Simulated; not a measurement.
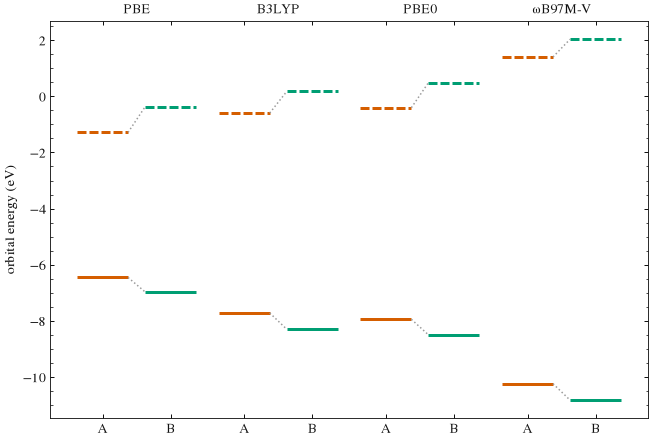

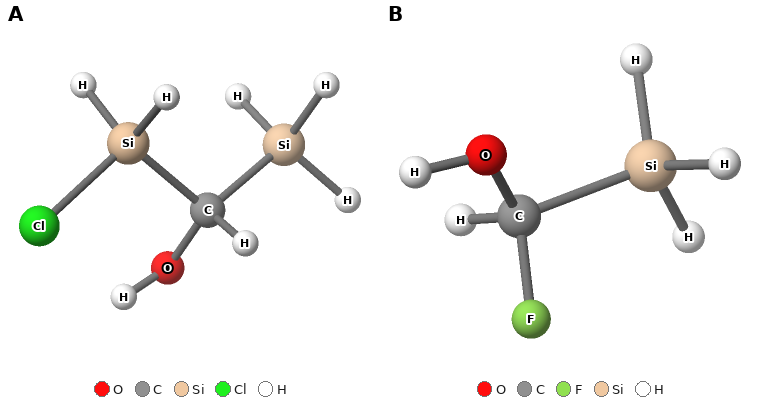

One change: A, CH₇ClOSi₂ (SMILES O[C@@H]([SiH3])[SiH2]Cl), becomes B, CH₅FOSi (SMILES O[C@H](F)[SiH3]). SiH₂Cl (bound through Si) on C is replaced by F. HOMO (solid) and LUMO (dashed) computed in def2-TZVPP at PBE0-D4/def2-TZVP geometries, both minima by their frequencies, gas phase. Empty levels above zero depend strongly on the basis.

Question: What does the change do to HOMO and LUMO?

Answer: PBE: the HOMO falls by 0.51 eV, the LUMO rises by 0.91 eV, and the separation goes from 5.17 to 6.59 eV. B3LYP: the HOMO falls by 0.58 eV, the LUMO rises by 0.77 eV, and the separation goes from 7.12 to 8.47 eV. PBE0: the HOMO falls by 0.55 eV, the LUMO rises by 0.89 eV, and the separation goes from 7.54 to 8.98 eV. ωB97M-V: the HOMO falls by 0.58 eV, the LUMO rises by 0.63 eV, and the separation goes from 11.64 to 12.86 eV.

Question: Do the functionals agree on the effect?

Answer: They agree on the direction for both levels; the HOMO shift lies between −0.58 and −0.51 eV and the LUMO shift between 0.63 and 0.91 eV, while the separations themselves differ by up to 6.5 eV between functionals.

Note: one conformer of each flexible molecule.
